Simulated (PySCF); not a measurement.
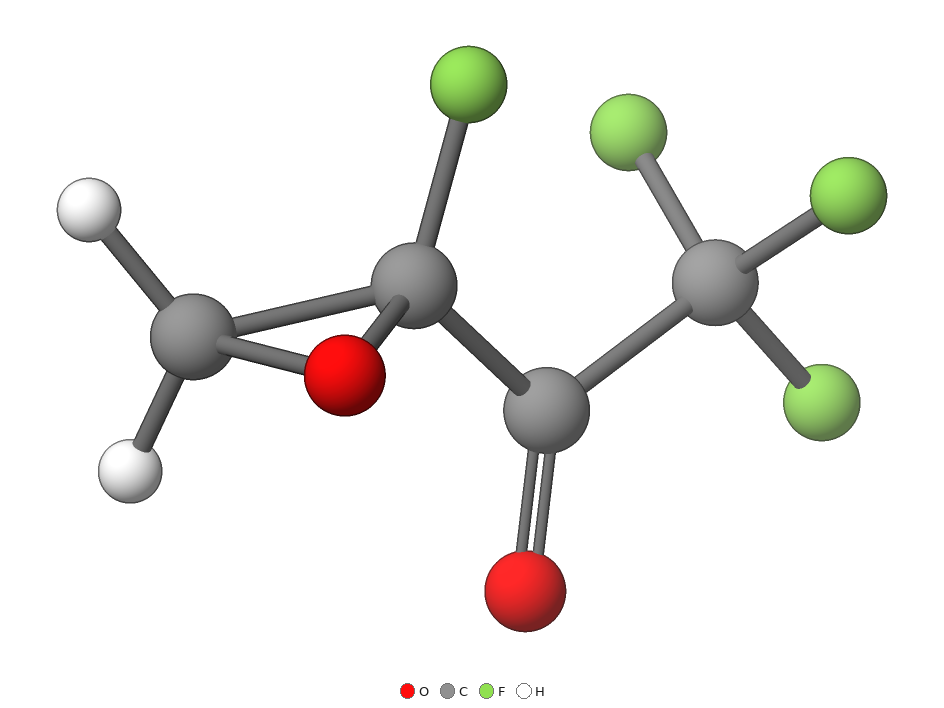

Double and triple bonds are drawn as two and three sticks.

The computed structure is the end point of a GFN2-xTB optimisation. No frequency run is at hand to confirm it as a minimum.

What does the picture show?

It has 12 atoms: 4 carbon, 2 hydrogen, 4 fluorine and 2 oxygen (C4H2F4O2). SMILES: `O=C(C(F)(F)F)[C@@]1(F)CO1`. Independent rings (smallest set): 1 of 3 members. Among its groups: ether, ketone, C–F bond. This geometry has C1 symmetry. Coordination, clear cases only: 1 C trigonal planar; 1 C tetrahedral.

The parts below concern this one geometry. Atoms keep their numbers from picture to picture.

**Ring current**

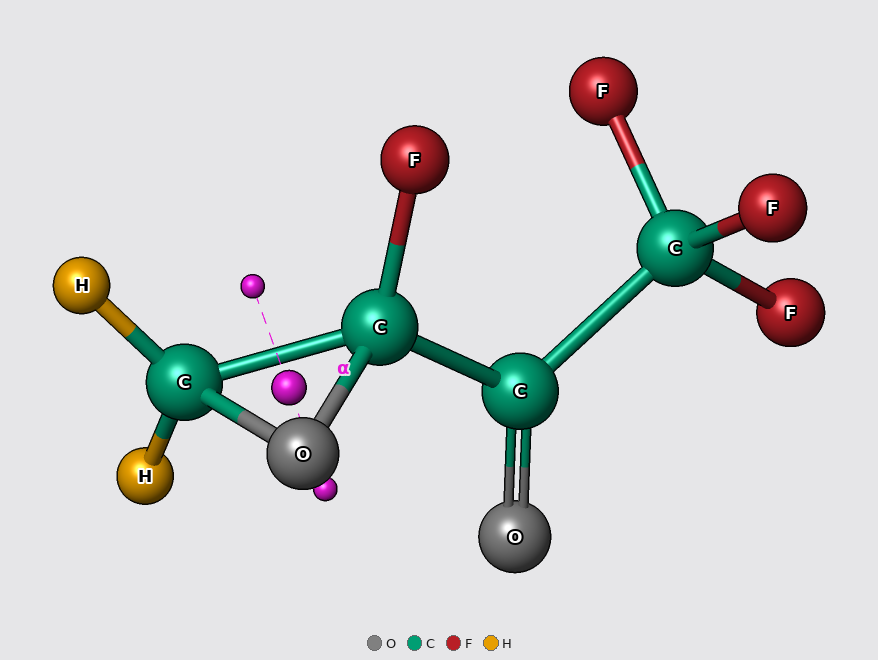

The small points mark where nucleus-independent chemical shifts (NICS) were computed: at the centre of each lettered ring and 1 Å above and below it. No frequency run is at hand to confirm it as a minimum. Properties computed with GIAO PBE0/pcSseg-1 NMR shielding, non-relativistic, gas phase (PySCF 2.14.0).

Give NICS(0), NICS(1) and the out-of-plane component NICS(1)zz for each ring (means of the two sides).

```csv
ring,members,NICS(0),NICS(1),NICS(1)zz
α,C2O,−44.2,−5.4,−18.6
```

Values in ppm.

**Dipole moment**

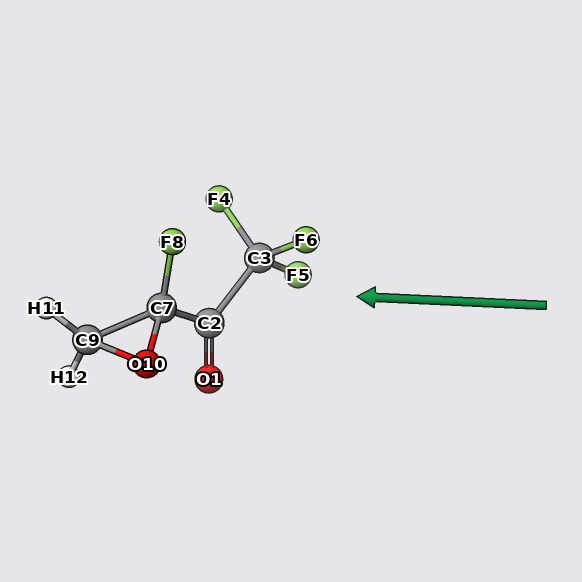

The arrow beside the molecule shows the direction of the dipole moment, from the negative to the positive end (its length means nothing). No frequency run is at hand to confirm it as a minimum. Level of theory: PBE0/pcSseg-1, gas phase (PySCF 2.14.0).

**Estimate the dipole moment.**

2.51 D; it points from the side of F5, F6 to the side of H11 (the outermost atoms at the two ends).

**NMR shielding**

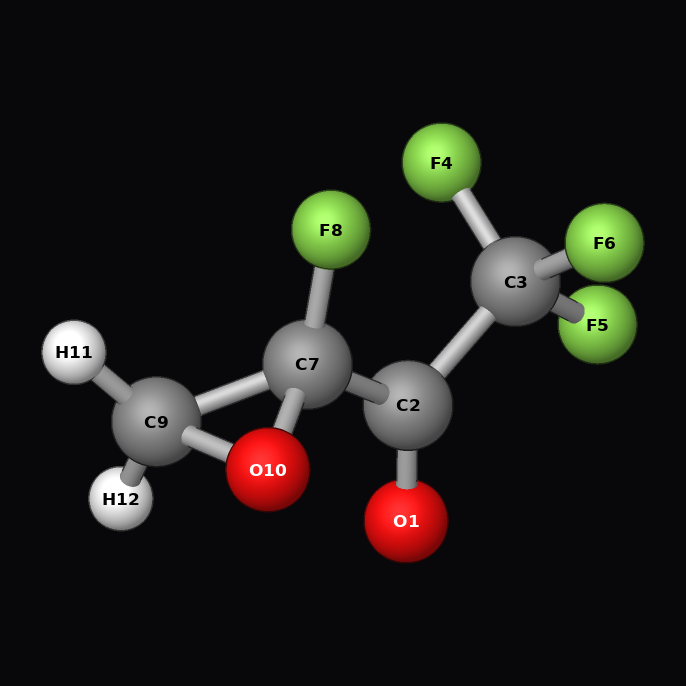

No frequency run is at hand to confirm it as a minimum. Level of theory: GIAO PBE0/pcSseg-1 NMR shielding, non-relativistic, gas phase (PySCF 2.14.0). Principal shieldings σ11 ≤ σ22 ≤ σ33, span Ω = σ33 − σ11, skew κ = 3(σiso − σ22)/Ω.

**Which O atom has the most anisotropic shielding?**

O1, with a span of 1326 ppm.

Give the shielding tensors of the O atoms.

```tsv
atom	σ11	σ22	σ33	σiso	Ω	κ
O1	−949.7	−442.5	375.9	−338.8	1325.6	0.23
O10	45.8	311.4	347.1	234.8	301.3	−0.76
```

Shieldings and span in ppm.

Time and hardware: the PBE0/pcSseg-1 NMR shielding run behind this (12 atoms in its input) took 37 s (wall time) on one thread (processor not recorded).
